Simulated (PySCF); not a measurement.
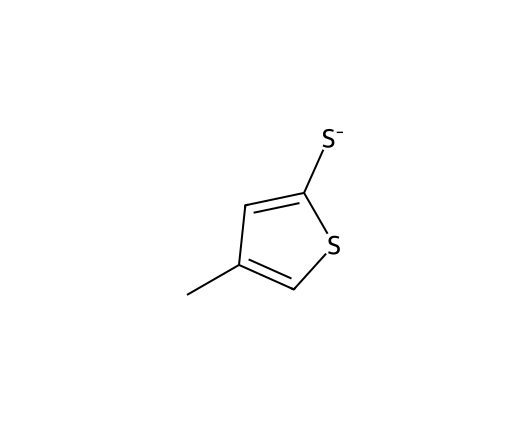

The species has charge −1 and is a spin singlet. The geometry was computed by an optimisation with GFN2-xTB. No frequency run is at hand to confirm it as a minimum. Properties computed with CAM-B3LYP/def2-SVPD, gas phase (PySCF 2.14.0).

Question: Estimate the HOMO energy (Kohn–Sham orbital).

Answer: −1.56 eV.

Question: Give the mean static polarisability at this level.

Answer: 120.5 bohr³.

Time and hardware: the TDDFT CAM-B3LYP/def2-SVPD run behind this (12 atoms in its input) took 72 s (wall time) on one thread of Intel Xeon at 2.7 GHz, with a peak memory of 0.88 GiB. The host was shared with other jobs.
